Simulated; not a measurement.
## HfRh$_{3}$: single-point calculation (part 1 of 2)

- system: HfRh$_{3}$ (4 atoms in the cell)
- method: DFT PBEsol, spin-orbit coupling, plane waves, PAW

It belongs to a series of runs on one base structure; here: spin-orbit coupling: topological invariants. Figures and captions count atoms from 1; the log counts them from 0 in places.

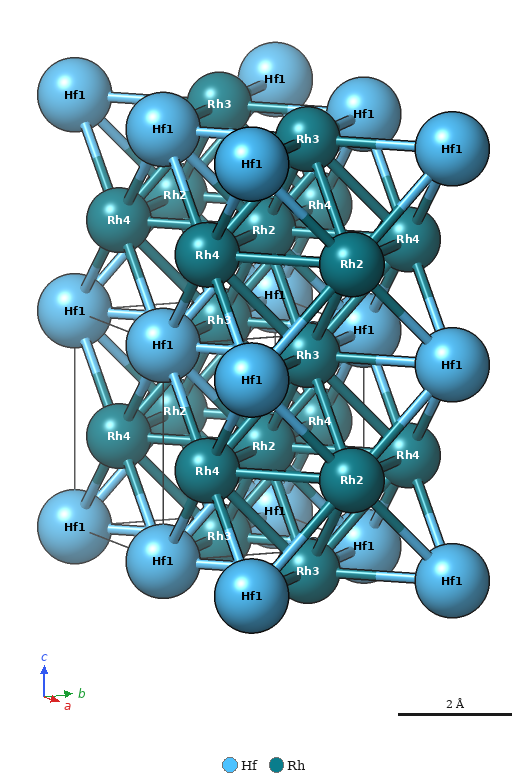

Fig. 1: The input geometry (ball-and-stick view of the cell of the calculation, repeated 2 × 1 × 2, seen slightly off an axis; atoms are numbered from 1 in the order of the input). Near neighbours in the crystal (not all of them lie inside the picture): Hf has 12 Rh at 2.77 Å; Rh has 4 Hf at 2.77 Å and 8 Rh at 2.77 Å.

## Summary

```tsv
quantity	value
outcome	converged
space group (tolerance 0.01 Å)	Pm-3m (221)
electrons treated	77
free energy	−34640.7259 eV
Fermi energy	22.398 eV
gap on the k-point mesh	none (metallic)
net moment of the cell	0.00 μB
integrated absolute moment	0.00 μB
pressure	−3.04 GPa
largest force (length of the vector)	under 0.001 eV/Å
hardware	8 threads of Arm Neoverse V1, 24 GiB of memory available, shared host
wall time	9.1 s (CPU time 60 s)
peak memory	1.1 GiB
```

## Input file
```yaml
crystal:
  lattice:
    - [3.9110011543, 0.0, 0.0]
    - [0.0, 3.9110011543, 0.0]
    - [0.0, 0.0, 3.9110011543]
  atoms:
    - { symbol: Hf, position: [0.0, 0.0, 0.0] }
    - { symbol: Rh, position: [0.0, 0.5, 0.5] }
    - { symbol: Rh, position: [0.5, 0.5, 0.0] }
    - { symbol: Rh, position: [0.5, 0.0, 0.5] }
basis:
  ecutwfc: 420
  ecutrho_ratio: 4
kpoints:
  mp_grid: { grid: [6, 6, 6] }
hamiltonian:
  xc: pbesol
scf:
  occupations: { method: gaussian, width: 0.05 }
output:
  forces: true
  stress: true
  eigenvalues: true
  populations: true
  topological_invariants: true
magnetization:
  noncollinear: true
  spin_orbit: true
```

Run as:
```bash
dft run input.yaml --threads 8 --pin off --max-ram 15360MiB --backend cpu --events-out ev --progress --plain --runs-dir out
```

## The program's output
```
band count auto-derived: 116 (N_el = 77.0; filled up to band 77; 94 without output.topological_invariants, output.pair_interaction, output.eigenstates.de_dk, output.active_space.bands or, under a hybrid functional, output.transmission)
Engine: dft, aarch64-unknown-linux-gnu
Pseudopotentials: kind: paw_fr
Pseudopotential: Hf, paw_fr, valence charge 26, recommended cutoff 420 eV (normal), Hf.paw#standard-fr
Pseudopotential: Rh, paw_fr, valence charge 17, recommended cutoff 420 eV (normal), Rh.paw#standard-fr
Functional definition: PBEsol
  exchange = pbesol_x
  correlation = pbesol_c
non-collinear run that drives no moment, with spin-orbit: no starting moment large enough to seed its density (crystal.atoms[].spin), no starting occupations that ask for one, no magnetisation constraint and no magnetic field, so the semilocal B_xc is pinned to zero
Crystal: 4 atoms, lattice volume = 59.822 Å³
Basis set: ecut = 420 eV, 1189 PW (Γ), exchange–correlation on 54×54×54 points (8 copies of the dense FFT grid, shifted against one another)
Bands: 116, of which v1, the nominal top of the filled ones, is band 77 counted from 1 (76 counted from 0)
Symmetry: 48 space group operations + 48 with time reversal
Magnetic group: BNS 221.93 (UNI 1595), of the structure as read, at distance tolerance 3.9e-5 Å
k-points: 20 of 216
Projection manifold: j_resolved (fully-relativistic pseudo-atomic orbitals)
Non-local potential: Hf, projectors of the file, l = 0: 3, l = 1: 4, l = 2: 4, l = 3: 6
Non-local potential: Rh, projectors of the file, l = 0: 3, l = 1: 4, l = 2: 4, l = 3: 2
PAW form: soft (Blöchl's): semilocal exchange-correlation on the pseudo side does not see the compensation charge
PAW frozen core: Hf, regenerated for the run's functional, and the local potential with it (the file was generated under x = pbe(κ = 0.804, μ = 0.2195149727645171), c = pbe(β = 0.06672455060314922))
PAW frozen core: Rh, regenerated for the run's functional, and the local potential with it (the file was generated under x = pbe(κ = 0.804, μ = 0.2195149727645171), c = pbe(β = 0.06672455060314922))
PAW one-centre angular grid: Hf, 590 points (default); XC on 64 Gauss nodes
PAW one-centre angular grid: Rh, 590 points (default); XC on 64 Gauss nodes
Initial density: superposition of atomic densities (chi_scale 0.1, normalization cell, long waves kept (reshape's long-wave potential 0.00 eV rms))
Initial wavefunctions: pseudopotential atomic-orbital guess
Functional: x = pbesol(κ = 0.804, μ = 0.12345679012345678), c = pbesol(β = 0.046)
SCF iter   1: F=—  HF=-34658.215979 eV  |F-HF|=—  |Δ(HF+E_count)|=         —  Δρ=3.50e-1  dr2=1.41e2  dr2_m=0.00e0 (ungated)  ethr=3.10e-3  |M|=0.00e0 ∫|m|=0.00e0 μB  |m|>n=0.0e0 m-floor=0.0e0 τ_xc=0.0e0  β_m=0.30  ⟨swp⟩=5.6  Hψ=4913  notcnv=0  defer=306
preconditioner: auto → Resta (q_TF=auto, 2.846 Å⁻¹)  ε∞=4.7  [insulator: Δε(μ)=0.070 eV  Ē_g=16.696 eV  σ=0.050 eV  W_gap=0.67  n_scr=26 (ndim 8)  ℏωp=32.2 eV  f_vac=0.000  D(μ)=3.76/eV (n_scr^D=32)  ε∞_Penn≈4.7]
spin=Noncollinear: Resta preconditioning applied to the charge; magnetization (m_x, m_y, m_z) channels mix plain (no charge-response kernel on spin).
SCF iter   2: F=—  HF=-34640.926960 eV  |F-HF|=—  |Δ(HF+E_count)|=    1.73e1  Δρ=5.27e-2  dr2=5.54e-1  dr2_m=0.00e0 (ungated)  ethr=3.10e-3  |M|=0.00e0 ∫|m|=0.00e0 μB  |m|>n=0.0e0 m-floor=0.0e0 τ_xc=0.0e0  β_m=0.30  ⟨swp⟩=3.0  Hψ=2155  notcnv=0  defer=630
preconditioner: auto → Kerker (q_TF=auto, 2.846 Å⁻¹)  [metal: Δε(μ)=0.052 eV  Ē_g=17.090 eV  σ=0.050 eV  W_gap=0.48  n_scr=26 (ndim 8)  ℏωp=33.6 eV  f_vac=0.000  D(μ)=3.43/eV (n_scr^D=32)]
spin=Noncollinear: Kerker preconditioning applied to the charge; magnetization (m_x, m_y, m_z) channels mix plain (no charge-response kernel on spin).
SCF iter   3: F=—  HF=-34640.646945 eV  |F-HF|=—  |Δ(HF+E_count)|=   2.80e-1  Δρ=3.90e-2  dr2=2.56e-1  dr2_m=0.00e0 (ungated)  ethr=7.19e-4  |M|=0.00e0 ∫|m|=0.00e0 μB  |m|>n=0.0e0 m-floor=0.0e0 τ_xc=0.0e0  β_m=0.40  ⟨swp⟩=2.1  Hψ=1871  notcnv=0  defer=634
SCF iter   4: F=—  HF=-34640.693329 eV  |F-HF|=—  |Δ(HF+E_count)|=   4.64e-2  Δρ=2.17e-2  dr2=1.03e-1  dr2_m=0.00e0 (ungated)  ethr=3.32e-4  |M|=0.00e0 ∫|m|=0.00e0 μB  |m|>n=0.0e0 m-floor=0.0e0 τ_xc=0.0e0  β_m=0.61  ⟨swp⟩=2.0  Hψ=1647  notcnv=0  defer=634
SCF iter   5: F=—  HF=-34640.728683 eV  |F-HF|=—  |Δ(HF+E_count)|=   3.54e-2  Δρ=4.31e-3  dr2=9.54e-3  dr2_m=0.00e0 (ungated)  ethr=1.34e-4  |M|=0.00e0 ∫|m|=0.00e0 μB  |m|>n=0.0e0 m-floor=0.0e0 τ_xc=0.0e0  β_m=0.81  ⟨swp⟩=2.0  Hψ=1681  notcnv=0  defer=634
SCF iter   6: F=—  HF=-34640.726303 eV  |F-HF|=—  |Δ(HF+E_count)|=   2.38e-3  Δρ=1.42e-3  dr2=1.61e-3  dr2_m=0.00e0 (ungated)  ethr=1.24e-5  |M|=0.00e0 ∫|m|=0.00e0 μB  |m|>n=0.0e0 m-floor=0.0e0 τ_xc=0.0e0  β_m=0.89  ⟨swp⟩=2.0  Hψ=1515  notcnv=0  defer=634
SCF iter   7: F=—  HF=-34640.725918 eV  |F-HF|=—  |Δ(HF+E_count)|=   3.85e-4  Δρ=4.48e-4  dr2=1.26e-4  dr2_m=0.00e0 (ungated)  ethr=2.09e-6  |M|=0.00e0 ∫|m|=0.00e0 μB  |m|>n=0.0e0 m-floor=0.0e0 τ_xc=0.0e0  β_m=0.94  ⟨swp⟩=2.0  Hψ=1506  notcnv=0  defer=634
SCF iter   8: F=—  HF=-34640.725884 eV  |F-HF|=—  |Δ(HF+E_count)|=   3.36e-5  Δρ=1.11e-4  dr2=7.95e-6  dr2_m=0.00e0 (ungated)  ethr=1.63e-7  |M|=0.00e0 ∫|m|=0.00e0 μB  |m|>n=0.0e0 m-floor=0.0e0 τ_xc=0.0e0  β_m=0.97  ⟨swp⟩=2.0  Hψ=1545  notcnv=0  defer=634
SCF iter   9: F=—  HF=-34640.725882 eV  |F-HF|=—  |Δ(HF+E_count)|=   1.97e-6  Δρ=4.76e-5  dr2=1.89e-6  dr2_m=0.00e0 (ungated)  ethr=1.03e-8  |M|=0.00e0 ∫|m|=0.00e0 μB  |m|>n=0.0e0 m-floor=0.0e0 τ_xc=0.0e0  β_m=0.99  ⟨swp⟩=2.0  Hψ=1322  notcnv=0  defer=634
SCF iter  10: F=—  HF=-34640.725882 eV  |F-HF|=—  |Δ(HF+E_count)|=   2.76e-7  Δρ=1.49e-5  dr2=1.48e-7  dr2_m=0.00e0 (ungated)  ethr=2.46e-9  |M|=0.00e0 ∫|m|=0.00e0 μB  |m|>n=0.0e0 m-floor=0.0e0 τ_xc=0.0e0  β_m=0.99  ⟨swp⟩=2.0  Hψ=1141  notcnv=0  defer=634
SCF iter  11: F=-34640.725882 eV  HF=-34640.725882 eV  |F-HF|=2.29e-9  |Δ(HF+E_count)|=   2.83e-8  Δρ=1.75e-6  dr2=2.90e-9  dr2_m=0.00e0 (ungated)  ethr=1.30e-10  |M|=0.00e0 ∫|m|=0.00e0 μB  |m|>n=0.0e0 m-floor=0.0e0 τ_xc=0.0e0  ⟨swp⟩=10.3  Hψ=5778  notcnv=0
Converged-ψ floor refinement (derivative, response, wavefunction or occupation consumer): ⟨swp⟩=5.2  Hψ=8462  notcnv=0
SCF 1 converged in 11 iterations: F = -34640.725882 eV  dr2 = 2.90e-9
  greatest PAW one-centre occupation: 1.000 electrons in one spin orbital (limit 2), on the Rh atom at site 3 (counted from 0), in its partial waves of l = 0
```

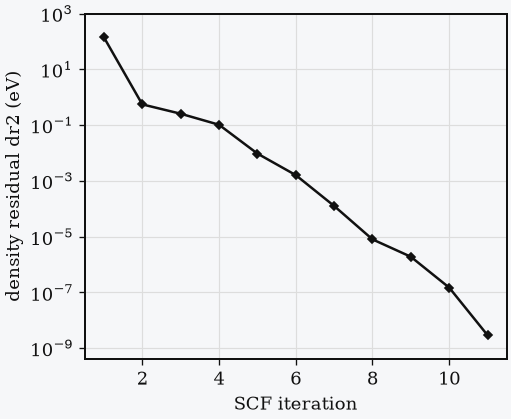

Fig. 2: Convergence of the self-consistent field: density residual dr2 against the SCF iteration. The residual falls at every step.

```
SCF converged after 11 iterations
Magnetization: |M| = 0.0000 μB,  M = (+0.0000, +0.0000, +0.0000) μB
Absolute magnetization: 0.0000 μB (∫|m|)
  site 0: m = (+0.0000, +0.0000, +0.0000) μB, |m| = 0.0000 μB  (R = 1.14 Å)
  site 1: m = (+0.0000, +0.0000, +0.0000) μB, |m| = 0.0000 μB  (R = 1.14 Å)
  site 2: m = (+0.0000, +0.0000, +0.0000) μB, |m| = 0.0000 μB  (R = 1.14 Å)
  site 3: m = (+0.0000, +0.0000, +0.0000) μB, |m| = 0.0000 μB  (R = 1.14 Å)
Free energy (F): -34640.725882 eV
Harris-Foulkes:  -34640.725882 eV  (|F-HF|=2.29e-9)
Internal energy: -34640.718963 eV  (E = F + TS)
E sigma→0 (E₀):  -34640.722422 eV
Entropy (-TS):   -0.006919 eV (-1.730 meV/atom)
Fermi energy:    22.398330 eV
--- Per-component energies (eV) ---
  E_band       = -119.863679
  E_kinetic    = 2148.622363
  E_local      = -9389.434125  (includes V_loc(G=0)·N_el)
  E_nonlocal   = -172.117286
  E_hartree    = 3896.689953
  E_xc         = -961.633175
  E_vxc        = -1102.923299  (∫ρ·V_xc dr)
  E_paw        = -17402.075081  (= ΣΔE_a)
  E_vpaw       = 602.607978  (= ΣTr[D̂ρ^β])
  E_aug_tail   = 0.002651  (compensation charges beyond the density's cutoff)
  E_ewald      = -12762.863811
  E_core_change = 2.089549  (= ΣΔE_core)
  E_smearing   = -0.006919  (= −TS)
  E_closure    = 0.000000  (closes the sum)
  Σ components = -34640.725882   (vs F -34640.725882, Δ=0.00e0)
--- Forces (eV/Å), atoms counted from 1 ---
  atom   1  Hf     0.00000000     0.00000000     0.00000000
  atom   2  Rh     0.00000000    -0.00000000    -0.00000000
  atom   3  Rh     0.00000000     0.00000000    -0.00000000
  atom   4  Rh     0.00000000    -0.00000000     0.00000000
  max |Σ_I F_I| component: 3.03e-28 eV/Å
--- Stress (GPa, compression-positive) ---
       -3.041900      -0.000000       0.000000
       -0.000000      -3.041900       0.000000
        0.000000       0.000000      -3.041900
  P = ⅓ Tr σ = -3.0419 GPa (-30.419 kbar)
--- Band table (eV; the first three rows and the last of 20) ---
```
